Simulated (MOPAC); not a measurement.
# C5H3NO (2-furonitrile): PM6-D3H4

Aim: the vertical ionisation energy of C5H3NO (2-furonitrile) at PM6-D3H4, from 2 runs. 

The results are computed with MOPAC 23.2.5.

1 further run of the same task is left out (set aside as unsound or not needed).

## Step 1: The system as given

The species is C5H3NO (10 atoms), meant as a singlet with charge 0. As SMILES, `N#Cc1ccco1`. Geometry: optimised at PM6-D3H4.

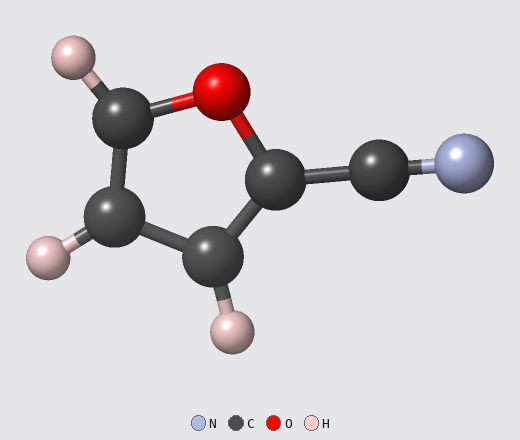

The structure, seen from a chosen angle (nitrogen light blue, carbon dark grey, oxygen red, hydrogen pink).

## Step 2: The harmonic vibrations at PM6-D3H4

The input, calc.mop:

```
PM6-D3H4 CHARGE=0 THERMO FORCE SINGLET AUX(PRECISION=6) THREADS=1
C5H3NO frequencies
N#Cc1ccco1
N 1.188581 1 -3.128105 1 0.640385 1
C 0.790760 1 -2.064474 1 0.422929 1
C 0.289136 1 -0.768087 1 0.158294 1
C -0.970992 1 -0.220322 1 0.076480 1
C -0.792215 1 1.173957 1 -0.228934 1
C 0.560208 1 1.393053 1 -0.314862 1
O 1.271282 1 0.217710 1 -0.082138 1
H -1.914008 1 -0.719885 1 0.211205 1
H -1.585321 1 1.887286 1 -0.359881 1
H 1.194605 1 2.231132 1 -0.513497 1
```

Launch:

```bash
$ mopac calc.mop
```

calc.out (excerpt; [...] marks lines left out):

```text
MOPAC v23.2.5
PM6-D3H4 CALCULATION RESULTS
[...]
           Empirical Formula: C5 H3 N O  =    10 atoms
      MOLECULAR POINT GROUP   :   Cs
[...]
 DIPOLE           X         Y         Z       TOTAL
 POINT-CHG.     3.500     0.726     0.003     3.574
 HYBRID         0.319    -0.389    -0.002     0.503
 SUM            3.819     0.337     0.001     3.833
          GRADIENT NORM =   0.01870
[...]
          ZERO POINT ENERGY      40.845 KCAL/MOL
[...]
 FREQUENCY           162.13         C  3 -- C  5         +15.7% (187.2%)      0.0%
[...]
 FREQUENCY           181.46         C  3 -- C  6         +12.5% (268.7%)      0.1%
[...]
 FREQUENCY          2379.77         N  1 -- C  2         +67.6% ( 98.3%)    100.0%
[...]
 FREQUENCY          2765.67         C  6 -- H 10         +86.9% ( 96.0%)    100.0%
[...]
 FREQUENCY          2775.76         C  4 -- H  8         +77.3% ( 89.9%)    100.0%
[...]
 FREQUENCY          2791.12         C  5 -- H  9         +72.4% ( 87.2%)    100.0%
[...]
   TEMP. (K)   PARTITION FUNCTION   H.O.F.    ENTHALPY  HEAT CAPACITY ENTROPY
                                   KCAL/MOL   CAL/MOLE    CAL/K/MOL  CAL/K/MOL
 298.00  VIB.     0.5100D+01                  1624.8698    13.5299     8.6904
         ROT.     0.1601D+06                   888.2803     2.9808    26.7951
         INT.     0.8168D+06                  2513.1501    16.5107    35.4855
         TRA.     0.8682D+27                  1480.4672     4.9680    39.5022
         TOT.                       27.594    3993.6173    21.4787    74.9877
 200.00  VIB.     0.2244D+01                   592.6655     7.5730     4.5693
         ROT.     0.8805D+05                   596.1613     2.9808    25.6064
[...]
           FORCE CONSTANT IN CARTESIAN COORDINATES (Millidynes/A)
    ATOM   CHEMICAL       X               Y               Z
   NUMBER   SYMBOL  FORCE CONSTANT  FORCE CONSTANT  FORCE CONSTANT
      1       N       20.093659        0.361054        0.366574
      2       C       25.732945        1.943952        1.480208
      3       C       13.890953        8.259349        1.866403
      4       C        8.776272       11.688856        1.993872
      5       C       10.035847       10.560126        2.010978
      6       C        7.322074       12.232104        1.882651
      7       O        6.743862        6.996773        0.928398
      8       H        0.790390        4.219397        0.358203
      9       H        3.548081        1.500464        0.355310
     10       H        1.852469        3.118241        0.321252
[...]
 * JOB ENDED NORMALLY *
[...]
```

It took 0.2 s on 1 thread of Arm Neoverse V1, shared host.

## Step 3: The doublet cation: a single-point energy at PM6-D3H4

The input, c5h3no.mop:

```
PM6-D3H4 1SCF CHARGE=1 DISP AUX(PRECISION=9) THREADS=1
C5H3NO energy

N      1.188581 1    -3.128105 1     0.640385 1
C      0.790760 1    -2.064474 1     0.422929 1
C      0.289136 1    -0.768087 1     0.158294 1
C     -0.970992 1    -0.220322 1     0.076480 1
C     -0.792215 1     1.173957 1    -0.228934 1
C      0.560208 1     1.393053 1    -0.314862 1
O      1.271282 1     0.217710 1    -0.082138 1
H     -1.914008 1    -0.719885 1     0.211205 1
H     -1.585321 1     1.887286 1    -0.359881 1
H      1.194605 1     2.231132 1    -0.513497 1
```

Launch:

```bash
$ mopac c5h3no.mop
```

c5h3no.out (excerpt; [...] marks lines left out):

```text
MOPAC v23.2.5
PM6-D3H4 CALCULATION RESULTS
[...]
           Empirical Formula: C5 H3 N O  =    10 atoms
      MOLECULAR POINT GROUP   :   Cs
[...]
     SCF FIELD WAS ACHIEVED
[...]
                              SUM =        249.96468 KCAL/MOL = FINAL HEAT OF FORMATION
          TOTAL ENERGY            =      -1112.26563 EV
          ELECTRONIC ENERGY       =      -4044.33360 EV
          CORE-CORE REPULSION     =       2932.06797 EV
          COSMO AREA              =        126.82 SQUARE ANGSTROMS
          COSMO VOLUME            =        113.26 CUBIC ANGSTROMS
          IONIZATION POTENTIAL    =         16.671220 EV
          ALPHA SOMO LUMO (EV)    =        -16.671 -7.115
          BETA  SOMO LUMO (EV)    =        -17.193 -9.200
          NO. OF ALPHA ELECTRONS  =         17
          NO. OF BETA  ELECTRONS  =         16
          MOLECULAR WEIGHT        =         93.0848         POINT GROUP:  Cs
[...]
              NET ATOMIC CHARGES AND DIPOLE CONTRIBUTIONS
  ATOM NO.   TYPE          CHARGE      No. of ELECS.   s-Pop       p-Pop
    1          N           0.135352        4.8646     1.79928     3.06537
    2          C          -0.090638        4.0906     1.10175     2.98889
    3          C           0.391259        3.6087     1.10975     2.49899
    4          C          -0.130250        4.1302     1.13860     2.99165
    5          C          -0.145312        4.1453     1.13787     3.00745
    6          C           0.259297        3.7407     1.17484     2.56586
    7          O          -0.145366        6.1454     1.86567     4.27969
    8          H           0.246684        0.7533     0.75332
    9          H           0.244276        0.7557     0.75572
   10          H           0.234699        0.7653     0.76530
 DIPOLE           X         Y         Z       TOTAL
 POINT-CHG.    -2.551     4.405    -0.875     5.165
 HYBRID         0.226     0.537    -0.122     0.595
 SUM           -2.326     4.942    -0.997     5.552
[...]
                    (S**2)  =    0.786565
[...]
 * JOB ENDED NORMALLY *
[...]
```

Run time: 0.04 s. Hardware: 1 thread of Arm Neoverse V1, shared host.

## Step 4: What came out

Level: PM6-D3H4.

| quantity | value |
| --- | --- |
| run 2, PM6-D3H4: heat of formation | 27.6 kcal/mol |
| run 2, PM6-D3H4: lowest harmonic wavenumber | 162 cm⁻¹ |
| run 2, PM6-D3H4: highest harmonic wavenumber | 2791 cm⁻¹ |
| run 2, PM6-D3H4: zero-point energy | 170.9 kJ/mol |
| doublet cation: total energy | -40.87501 Eh |
| doublet cation: HOMO energy (over α and β) | -16.67 eV |
| doublet cation: LUMO energy (over α and β) | -9.20 eV |
| doublet cation: dispersion energy | -3.60 kJ/mol |
| doublet cation: heat of formation | 250.0 kcal/mol |
| doublet cation: ⟨S²⟩ | 0.787 |
| vertical ionisation energy (to the doublet cation) | 9.643 eV |

In words: The vertical ionisation energy comes to 9.64 eV (222 kcal/mol). All 24 modes (run 2, PM6-D3H4) are real, so the shape is a minimum at this level.
